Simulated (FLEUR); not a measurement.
# 1 ML Fe on W(001), 2 substrate layers: cost and accuracy of the functional, part 5 of 5

How far do the magnetic results of 1 ML Fe on W(001), 2 substrate layers hang on the functional?

FLEUR MaX-R8.1; several functionals; all-electron FLAPW film, Dirac cores, scalar-relativistic bands.

So far, largest spin moment in the muffin-tin sphere (μB): step 2 (rung 1 (LDA (VWN)), start ferro +, LDA LAPW, FLEUR) 2.41; step 9 (rung 4 (revPBE), start antiferro q=(1/2,1/2,0) +-, revPBE LAPW, FLEUR) 2.82; step 10 (rung 5 (Wu-Cohen GGA), start ferro +, Wu-Cohen LAPW, FLEUR) 2.51; step 11 (rung 5 (Wu-Cohen GGA), start antiferro q=(1/2,1/2,0) +-, Wu-Cohen LAPW, FLEUR) 2.76; step 12 (rung 6 (PW91), start ferro +, PW91 LAPW, FLEUR) 2.52.

**13. Set 6 (PW91), start antiferro q=(1/2,1/2,0) +-**

Level of this step: PW91; all-electron FLAPW film, Dirac cores, scalar-relativistic bands (FLEUR).

The k list default-1 (kpts.xml, not shown) is a Γ-centred 4×8×1 mesh.

File inp.xml:

```
<?xml version="1.0" encoding="UTF-8" standalone="no"?>
<fleurInput fleurInputVersion="0.39">
   <comment>
      FeW2
   </comment>
   <calculationSetup>
      <cutoffs Kmax="3.6" Gmax="10.8" GmaxXC="10.8" numbands="0"/>
      <scfLoop itmax="120" minDistance="0.00002" maxIterBroyd="15" imix="Anderson" alpha="0.03" precondParam="0.0" spinf="2.0" sdNocoIR="T"/>
      <coreElectrons ctail="T" frcor="F" kcrel="0" coretail_lmax="0"/>
      <xcFunctional name="pw91" relativisticCorrections="F"/>
      <magnetism jspins="2"/>
      <soc l_soc="F" theta="0.0" phi="0.0" spav="F"/>
      <expertModes spex="0" secvar="F"/>
      <geometryOptimization l_f="F" forcealpha="1.0" forcemix="BFGS" epsdisp="0.00001" epsforce="0.00001"/>
      <ldaU l_linMix="F" mixParam="0.05" spinf="1.0"/>
   </calculationSetup>
   <cell>
      <bzIntegration valenceElectrons="88.0" mode="hist" fermiSmearingEnergy="0.00183747">
         <kPointListSelection listName="default-1"/>
         <xi:include xmlns:xi="http://www.w3.org/2001/XInclude" href="kpts.xml"> </xi:include>
      </bzIntegration>
      <xi:include xmlns:xi="http://www.w3.org/2001/XInclude" href="sym.xml"> </xi:include>
      <filmLattice scale="1.0" dVac="11.12" dTilda="13.62">
         <bravaisMatrixFilm>
            <row-1>   11.9607947385207467     0.0000000000000000</row-1>
            <row-2>    5.9803973692603734     5.9803973692603734</row-2>
         </bravaisMatrixFilm>
         <vacuumEnergyParameters vacuum="1" spinUp="-.25" spinDown="-.25"/>
         <vacuumEnergyParameters vacuum="2" spinUp="-.25" spinDown="-.25"/>
      </filmLattice>
   </cell>
   <atomSpecies>
      <species name="Tungsten (W)" element="W" atomicNumber="74">
         <mtSphere radius="2.36" gridPoints="781" logIncrement="0.017"/>
         <atomicCutoffs lmax="8" lnonsphr="6"/>
         <electronConfig flipSpins="F">
            <coreConfig>(1s1/2) (2s1/2) (2p1/2) (2p3/2) (3s1/2) (3p1/2) (3p3/2) (4s1/2) (3d3/2) (3d5/2) (4p1/2) (4p3/2) (4d3/2) (4d5/2) (4f5/2) (4f7/2)</coreConfig>
            <valenceConfig>(5s1/2) (5p1/2) (5p3/2) (6s1/2) (5d3/2) (5d5/2)</valenceConfig>
            <stateOccupation state="(5d3/2)" spinUp="0.800000" spinDown="0.800000"/>
            <stateOccupation state="(5d5/2)" spinUp="1.200000" spinDown="1.200000"/>
         </electronConfig>
         <energyParameters s="6" p="6" d="5" f="5"/>
         <lo type="SCLO" l="0" n="5" eDeriv="0"/>
         <lo type="SCLO" l="1" n="5" eDeriv="0"/>
      </species>
      <species name="Iron (Fe) 2.800" element="Fe" atomicNumber="26">
         <mtSphere radius="2.36" gridPoints="781" logIncrement="0.016"/>
         <atomicCutoffs lmax="8" lnonsphr="6"/>
         <electronConfig flipSpins="F">
            <coreConfig>(1s1/2) (2s1/2) (2p1/2) (2p3/2)</coreConfig>
            <valenceConfig>(3s1/2) (3p1/2) (3p3/2) (4s1/2) (3d3/2) (3d5/2)</valenceConfig>
            <stateOccupation state="(3d3/2)" spinUp="1.4" spinDown="1.0"/>
            <stateOccupation state="(3d5/2)" spinUp="3.0" spinDown="0.6"/>
         </electronConfig>
         <energyParameters s="4" p="4" d="3" f="4"/>
         <lo type="SCLO" l="0" n="3" eDeriv="0"/>
         <lo type="SCLO" l="1" n="3" eDeriv="0"/>
      </species>
      <species name="Iron (Fe) -2.800" element="Fe" atomicNumber="26">
         <mtSphere radius="2.36" gridPoints="781" logIncrement="0.016"/>
         <atomicCutoffs lmax="8" lnonsphr="6"/>
         <electronConfig flipSpins="F">
            <coreConfig>(1s1/2) (2s1/2) (2p1/2) (2p3/2)</coreConfig>
            <valenceConfig>(3s1/2) (3p1/2) (3p3/2) (4s1/2) (3d3/2) (3d5/2)</valenceConfig>
            <stateOccupation state="(3d3/2)" spinUp="1.0" spinDown="1.4"/>
            <stateOccupation state="(3d5/2)" spinUp="0.6" spinDown="3.0"/>
         </electronConfig>
         <energyParameters s="4" p="4" d="3" f="4"/>
         <lo type="SCLO" l="0" n="3" eDeriv="0"/>
         <lo type="SCLO" l="1" n="3" eDeriv="0"/>
      </species>
   </atomSpecies>
   <atomGroups>
      <atomGroup species="Tungsten (W)">
         <filmPos label="                   1">.0000000000 .0000000000 -2.8012962318</filmPos>
         <force calculate="T" relaxXYZ="TTT"/>
      </atomGroup>
      <atomGroup species="Tungsten (W)">
         <filmPos label="                   2">1.000/2.000 .0000000000 -2.8012962318</filmPos>
         <force calculate="T" relaxXYZ="TTT"/>
      </atomGroup>
      <atomGroup species="Tungsten (W)">
         <filmPos label="                   3">.0000000000 1.000/2.000 .1888903342</filmPos>
         <filmPos label="                   4">1.000/2.000 1.000/2.000 .1888903342</filmPos>
         <force calculate="T" relaxXYZ="TTT"/>
      </atomGroup>
      <atomGroup species="Iron (Fe) 2.800">
         <filmPos label="                   5">.0000000000 .0000000000 2.8012962318</filmPos>
         <force calculate="T" relaxXYZ="TTT"/>
      </atomGroup>
      <atomGroup species="Iron (Fe) -2.800">
         <filmPos label="                   6">1.000/2.000 .0000000000 2.8012962318</filmPos>
         <force calculate="T" relaxXYZ="TTT"/>
      </atomGroup>
   </atomGroups>
   <output dos="F" band="F" slice="F">
      <bandDOS minEnergy="-.5*Htr" maxEnergy="0.5*Htr" sigma="0.015" storeEVData="T"/>
      <plotting iplot="0" polar="F">
         <plot TwoD="T" vec1="  1.0  0.0  0.0" vec2="  0.0  1.0  0.0" vec3="  0.0  0.0  1.0" zero="  0.0  0.0 -0.5" file="plot"/>
      </plotting>
      <moessbauerParams electricFieldGradient="F" isomerShift="F" coreHyperfine="F" valenceHyperfine="F"/>
   </output>
</fleurInput>
```

File crystal.txt:

```
FeW2
&input film=T cartesian=F /
6.32938000000  0.00000000000  0.00000000000
3.16469000000  3.16469000000  0.00000000000
0.00000000000  0.00000000000  1.00000000000
1.8897261246
1.0 1.0 1.0

6
74 0.00000000000  0.00000000000  -2.80129623184
74 0.50000000000  0.00000000000  -2.80129623184
74 0.00000000000  0.50000000000  0.18889033415
74 0.50000000000  0.50000000000  0.18889033415
26 0.00000000000  0.00000000000  2.80129623184 : 2.800
26 0.50000000000  0.00000000000  2.80129623184 : -2.800

&kpt div1=4 div2=8 div3=1 gamma=T /
```

Started as:

```bash
$ OMP_NUM_THREADS=1 inpgen -f crystal.txt > inpgen.log  # inp.xml is then edited as shown
$ OMP_NUM_THREADS=1 mpirun -n 4 fleur_MPI > fleur.log
```

Output:

```text
[banner, memory and clock lines left out]
Welcome to FLEUR        (www.flapw.de)
      MaX-Release 8.1          (www.max-centre.eu)

 ========== k-point set info ==========
 Selected k-point list: default-1
 k-point list type: mesh
 0 x 0 x 0
 Number of k points: 16

 [... set-up left out ...]
 Iteration:     1   Distance:      14.32089248 me/bohr^3
 Iteration:     2   Distance:      13.27337721 me/bohr^3
 Iteration:     3   Distance:      12.14411345 me/bohr^3
 Iteration:     4   Distance:      10.10879032 me/bohr^3
 Iteration:     5   Distance:       7.45566095 me/bohr^3
[...]
<sumOfEigenvalues value="   -41254.7511159688">
               <coreElectrons value="-41146.0705267645"/>
               <valenceElectrons value="-108.6805892042"/>
            </sumOfEigenvalues>
         [... left out ...]
            <freeEnergy value="-67217.0881153077"/>
            <extrapolationTo0K value="-67217.0869766523"/>
         </totalEnergy>
         <densityConvergence units="me/bohr^3">
            <chargeDensity spin="1" distance="0.0000107518"/>
            <chargeDensity spin="2" distance="0.0000098142"/>
            <overallChargeDensity distance="0.0000122659"/>
            <spinDensity distance="0.0000165343"/>
         </densityConvergence>
      </iteration>
```

Wall time 5.2 min (4 MPI ranks of Arm Neoverse V2, shared host); peak memory 0.68 GiB.

Numbers from this step:

```
free energy                                                       : -1829070.1470 eV
program's band gap on this mesh (in a metal only a level spacing) : 0 eV
magnetization                                                     : 0 μB
final state                                                       : antiferromagnetic
largest moment                                                    : 2.766 μB
```

This start lies -155.0 meV a seeded atom from the first, a change of +3.1 meV since set 5; its largest moment is 2.77 μB.

**14. Side by side**

List, by row:

```tsv
set	functional	state from the first start	state from the second start	second less first (meV a seeded atom)	moment, first (μB)	moment, second (μB)	CPU time (s), all starts
1	LDA (VWN)	ferromagnetic	antiferromagnetic	-146.4	2.407	2.652	1241
2	PBE	ferromagnetic	antiferromagnetic	-157.8	2.54	2.788	1526
3	PBEsol	ferromagnetic	antiferromagnetic	-161.8	2.531	2.777	1512
4	revPBE	ferromagnetic	antiferromagnetic	-163.5	2.576	2.824	1773
5	Wu-Cohen GGA	ferromagnetic	antiferromagnetic	-158.1	2.508	2.759	1629
6	PW91	ferromagnetic	antiferromagnetic	-155	2.516	2.766	1579
```

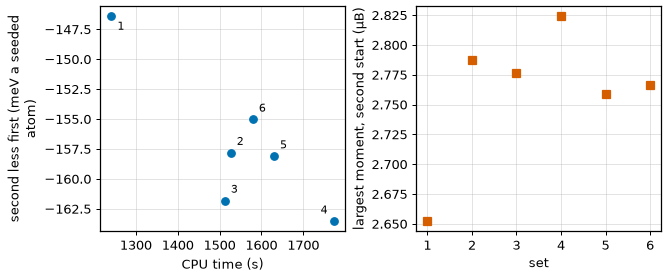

Result against cost, sets numbered as in the table, and the moment by set.

**15. Results**

| Item | Value |
| --- | --- |
| range of the moment in the table, second start | 2.65 to 2.82 μB |
| range of CPU time | 21 min to 30 min |
| range of the energy difference | -164 to -146 meV a seeded atom |

For the second start the functionals give moments from 2.65 to 2.82 μB and energy differences from -164 to -146 meV a seeded atom, so the choice is one of physics, not of convergence; all use the same cell, so differences in their own lattice constants don't enter. The second start ends lower on every set. Differences are of free energies, so a wide smearing enters them. Core electrons leak out of the spheres (0.032 e), which costs some accuracy. A substrate of 2 unrelaxed layers is a model; thickness and relaxation can move these numbers.

[Logs and program files are shortened in this print: banners, set-up blocks, solver, clock and traceback lines can be left out without a mark of their own.]

[Logs are printed without paths, hosts, clocks, repeated set-up lines and the standing remarks that a program may print on its own settings, such as how far it seeks lower states.]

[Hosts, paths, dates, database ids (printed as entryN), source tags and the programs' standing remarks are cut or masked in the printed files.]

[Where a cell is said to come from a database of computed structures, the database is the Materials Project.]
